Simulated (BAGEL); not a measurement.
# One shape, several levels: triplet C2HBCl2

Aim: a comparison of 4 runs (UHF/STO-3G, UHF/3-21G, ROHF/6-31G*, UHF/6-31G*) of triplet C2HBCl2. 

The results are computed with BAGEL 1.2.2.

26 further runs of the same task are left out: 26 set aside as unsound or not needed.

### Step 1. The structure to begin with

C2HBCl2 has 6 atoms, charge 0, and is taken as a triplet. As SMILES of the parent species, `C#CB(Cl)Cl`. Geometry: relaxed at GFN2-xTB. That shape belongs to the parent species and isn't relaxed for this state.

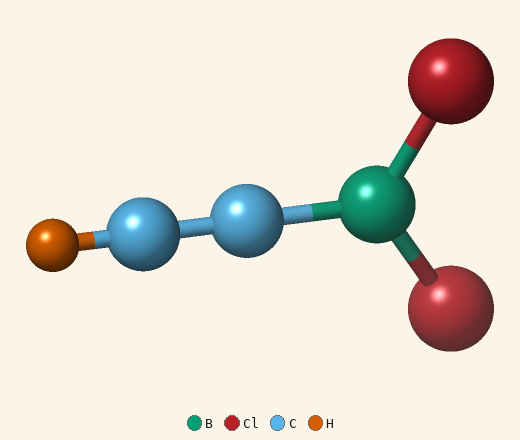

The structure, seen from a chosen angle (boron teal, chlorine red, carbon blue, hydrogen orange).

### Step 2. A single-point energy at UHF/STO-3G (density fitting with qzvpp-jkfit) (run 1)

File input.json:

```json
{ "bagel" : [

{
  "title" : "molecule",
  "basis" : "sto-3g",
  "df_basis" : "qzvpp-jkfit",
  "angstrom" : "true",
  "geometry" : [
    { "atom" : "B", "xyz" : [    0.523340,    0.903900,    0.004700 ] },
    { "atom" : "Cl", "xyz" : [    2.241910,    0.906120,    0.056480 ] },
    { "atom" : "Cl", "xyz" : [   -0.333400,    2.396080,   -0.039790 ] },
    { "atom" : "C", "xyz" : [   -0.233300,   -0.403220,   -0.002570 ] },
    { "atom" : "C", "xyz" : [   -0.833730,   -1.447470,   -0.006960 ] },
    { "atom" : "H", "xyz" : [   -1.364810,   -2.355420,   -0.011860 ] }
  ]
},
{
  "title" : "uhf",
  "nopen" : 2
},
{
  "title" : "print",
  "file" : "orbitals.molden",
  "orbitals" : "true"
}

]}
```

On the command line:

```bash
$ BAGEL_NUM_THREADS=1 BAGEL input.json > input.out
```

The log of the run:

```text
* using 1 threads per process

  ===============================================================
  ===============================================================

  *** Geometry ***

  { "atom" : "B", "xyz" : [      0.988969,      1.708123,      0.008882 ] },
  { "atom" : "Cl", "xyz" : [      4.236596,      1.712319,      0.106732 ] },
  { "atom" : "Cl", "xyz" : [     -0.630035,      4.527935,     -0.075192 ] },
  { "atom" : "C", "xyz" : [     -0.440873,     -0.761975,     -0.004857 ] },
  { "atom" : "C", "xyz" : [     -1.575521,     -2.735322,     -0.013152 ] },
  { "atom" : "H", "xyz" : [     -2.579117,     -4.451099,     -0.022412 ] },

  Number of auxiliary basis functions:      499

  Since a DF basis is specified, we compute 2- and 3-index integrals:
    o Being stored without compression. Storage requirement is 0.005 GB

  Number of basis functions:       34
  Number of electrons      :       52

    * METHOD: MOLECULE                             0.19

  *** Open-shell HF ***

  === Nuclear Repulsion ===
   211.0698193171

      * DIIS with orbital gradients will be used.

  === UHF iteration (sto-3g) ===
      0      -1008.67764656          0.02024539           0.06
      1      -1008.74866528          0.00431289           0.06
      2      -1008.75332164          0.00172281           0.06
      3      -1008.75441992          0.00087413           0.06
      4      -1008.75508554          0.00072557           0.06
      5      -1008.75561989          0.00058419           0.06
      6      -1008.75625230          0.00021109           0.06
      7      -1008.75627164          0.00009507           0.06
      8      -1008.75628356          0.00003510           0.06
      9      -1008.75628450          0.00001738           0.06
     10      -1008.75628474          0.00001052           0.06
     11      -1008.75628489          0.00000514           0.06
     12      -1008.75628494          0.00000189           0.06
     13      -1008.75628495          0.00000080           0.06
     14      -1008.75628495          0.00000040           0.06
     15      -1008.75628495          0.00000027           0.06
     16      -1008.75628495          0.00000018           0.06
     17      -1008.75628495          0.00000008           0.06
     18      -1008.75628495          0.00000002           0.06
     19      -1008.75628495          0.00000001           0.06
    * SCF iteration converged.

    * S^2 (UHF) is 2.0582

    * Permanent dipole moment:
           (    1.238975,     2.148828,     0.010905) a.u.

    * METHOD: UHF                                  1.32

    * METHOD: PRINT                                0.00

  ===============================================================
```

Run time: 1.7 s. Hardware: 1 thread of Arm Neoverse V1, shared host.

### Step 3. A single-point energy at UHF/3-21G (density fitting with qzvpp-jkfit) (run 2)

File calc.json:

```json
{ "bagel": [

{
  "title": "molecule",
  "basis": "3-21g",
  "df_basis": "qzvpp-jkfit",
  "angstrom": "true",
  "geometry": [
    { "atom": "B", "xyz": [    0.523340,    0.903900,    0.004700 ] },
    { "atom": "Cl", "xyz": [    2.241910,    0.906120,    0.056480 ] },
    { "atom": "Cl", "xyz": [   -0.333400,    2.396080,   -0.039790 ] },
    { "atom": "C", "xyz": [   -0.233300,   -0.403220,   -0.002570 ] },
    { "atom": "C", "xyz": [   -0.833730,   -1.447470,   -0.006960 ] },
    { "atom": "H", "xyz": [   -1.364810,   -2.355420,   -0.011860 ] }
  ]
},
{
  "title": "uhf",
  "nopen": 2
},
{
  "title": "print",
  "file": "orbitals.molden",
  "orbitals": "true"
}

]}
```

On the command line:

```bash
$ BAGEL_NUM_THREADS=1 BAGEL calc.json > calc.out
```

The log of the run:

```text
* using 1 threads per process

  ===============================================================
  ===============================================================

  *** Geometry ***

  { "atom" : "B", "xyz" : [      0.988969,      1.708123,      0.008882 ] },
  { "atom" : "Cl", "xyz" : [      4.236596,      1.712319,      0.106732 ] },
  { "atom" : "Cl", "xyz" : [     -0.630035,      4.527935,     -0.075192 ] },
  { "atom" : "C", "xyz" : [     -0.440873,     -0.761975,     -0.004857 ] },
  { "atom" : "C", "xyz" : [     -1.575521,     -2.735322,     -0.013152 ] },
  { "atom" : "H", "xyz" : [     -2.579117,     -4.451099,     -0.022412 ] },

  Number of auxiliary basis functions:      499

  Since a DF basis is specified, we compute 2- and 3-index integrals:
    o Being stored without compression. Storage requirement is 0.012 GB

  Number of basis functions:       55
  Number of electrons      :       52

    * METHOD: MOLECULE                             0.20

  *** Open-shell HF ***

  === Nuclear Repulsion ===
   211.0698193171

      * DIIS with orbital gradients will be used.

  === UHF iteration (3-21g) ===
      0      -1014.82491177          0.02269751           0.10
      1      -1014.89027073          0.00738643           0.10
      2      -1014.89808594          0.00264014           0.11
      3      -1014.89967730          0.00106496           0.11
      4      -1014.90038117          0.00059099           0.10
      5      -1014.90062404          0.00044057           0.11
      6      -1014.90090435          0.00028994           0.11
      7      -1014.90101634          0.00015012           0.11
      8      -1014.90104360          0.00004207           0.10
      9      -1014.90104479          0.00002240           0.10
[... 14 lines of this table left out ...]
     24      -1014.90104556          0.00000003           0.10
     25      -1014.90104556          0.00000002           0.10
     26      -1014.90104556          0.00000001           0.10
     27      -1014.90104556          0.00000001           0.11
    * SCF iteration converged.

    * S^2 (UHF) is 2.0403

    * Permanent dipole moment:
           (    1.171057,     2.030748,     0.010329) a.u.

    * METHOD: UHF                                  3.08

    * METHOD: PRINT                                0.01

  ===============================================================
```

Wall time 3.6 s (1 thread of Arm Neoverse V1, shared host).

Run 3 isn't shown in full; the table further down has it.

### Step 4. A single-point energy at UHF/6-31G(d) (density fitting with qzvpp-jkfit, spherical functions) (run 4)

File hf.json:

```json
{ "bagel": [

{
  "title": "molecule",
  "basis": "6-31gs.json",
  "df_basis": "qzvpp-jkfit",
  "angstrom": "true",
  "geometry": [
    { "atom": "B", "xyz": [    0.523340,    0.903900,    0.004700 ] },
    { "atom": "Cl", "xyz": [    2.241910,    0.906120,    0.056480 ] },
    { "atom": "Cl", "xyz": [   -0.333400,    2.396080,   -0.039790 ] },
    { "atom": "C", "xyz": [   -0.233300,   -0.403220,   -0.002570 ] },
    { "atom": "C", "xyz": [   -0.833730,   -1.447470,   -0.006960 ] },
    { "atom": "H", "xyz": [   -1.364810,   -2.355420,   -0.011860 ] }
  ]
},
{
  "title": "uhf",
  "nopen": 2
},
{
  "title": "print",
  "file": "orbitals.molden",
  "orbitals": "true"
}

]}
```

The basis set 6-31G* is read from a file made from the Basis Set Exchange's data (not shown).

On the command line:

```bash
$ BAGEL_NUM_THREADS=1 BAGEL hf.json > hf.out
```

The log of the run:

```text
* using 1 threads per process

  ===============================================================
  ===============================================================

  *** Geometry ***

  { "atom" : "B", "xyz" : [      0.988969,      1.708123,      0.008882 ] },
  { "atom" : "Cl", "xyz" : [      4.236596,      1.712319,      0.106732 ] },
  { "atom" : "Cl", "xyz" : [     -0.630035,      4.527935,     -0.075192 ] },
  { "atom" : "C", "xyz" : [     -0.440873,     -0.761975,     -0.004857 ] },
  { "atom" : "C", "xyz" : [     -1.575521,     -2.735322,     -0.013152 ] },
  { "atom" : "H", "xyz" : [     -2.579117,     -4.451099,     -0.022412 ] },

  Number of auxiliary basis functions:      499

  Since a DF basis is specified, we compute 2- and 3-index integrals:
    o Being stored without compression. Storage requirement is 0.026 GB

  Number of basis functions:       80
  Number of electrons      :       52

    * METHOD: MOLECULE                             0.27

  *** Open-shell HF ***

  === Nuclear Repulsion ===
   211.0698193171

      * DIIS with orbital gradients will be used.

  === UHF iteration (6-31gs.json) ===
      0      -1019.76144209          0.01793148           0.15
      1      -1019.83412997          0.00585935           0.15
      2      -1019.84358635          0.00190265           0.15
      3      -1019.84566103          0.00096366           0.16
      4      -1019.84635286          0.00039720           0.17
      5      -1019.84665284          0.00027976           0.17
      6      -1019.84678324          0.00019881           0.17
      7      -1019.84687186          0.00012774           0.15
      8      -1019.84691185          0.00004373           0.16
      9      -1019.84691377          0.00002332           0.16
[... 15 lines of this table left out ...]
     25      -1019.84691542          0.00000002           0.15
     26      -1019.84691542          0.00000002           0.15
     27      -1019.84691542          0.00000001           0.16
     28      -1019.84691542          0.00000000           0.15
    * SCF iteration converged.

    * S^2 (UHF) is 2.0392

    * Permanent dipole moment:
           (    1.054638,     1.830099,     0.009272) a.u.

    * METHOD: UHF                                  4.69

    * METHOD: PRINT                                0.02

  ===============================================================
```

It took 5.4 s on 1 thread of Arm Neoverse V1, shared host; peak memory 0.12 GiB.

### Step 5. Overview of the runs

| run | level | energy (Eh) | dipole moment (D) | ⟨S²⟩ | wall time |
| --- | --- | --- | --- | --- | --- |
| 1 | UHF/STO-3G (density fitting with qzvpp-jkfit) | -1008.756285 | 6.30 | 2.058 | 1.7 s |
| 2 | UHF/3-21G (density fitting with qzvpp-jkfit) | -1014.901046 | 5.96 | 2.040 | 3.6 s |
| 3 | ROHF/6-31G* (density fitting with qzvpp-jkfit, spherical functions) | -1019.838772 | 5.09 | 2.000 | 4.8 s |
| 4 | UHF/6-31G* (density fitting with qzvpp-jkfit, spherical functions) | -1019.846915 | 5.37 | 2.039 | 5.4 s |

### Step 6. Results

| quantity | value |
| --- | --- |
| run 4: total energy | -1019.84692 Eh |
| run 4: dipole moment | 5.37 D |
| run 4: ⟨S²⟩ | 2.039 |

What this shows: The dipole moment (its size) runs from 5.09 D (ROHF/6-31G*) to 6.30 D (UHF/STO-3G). The two ends differ in method and basis. In run 1 the basis is minimal, so the values are rough. All runs together took 15 s, the longest 5.4 s.
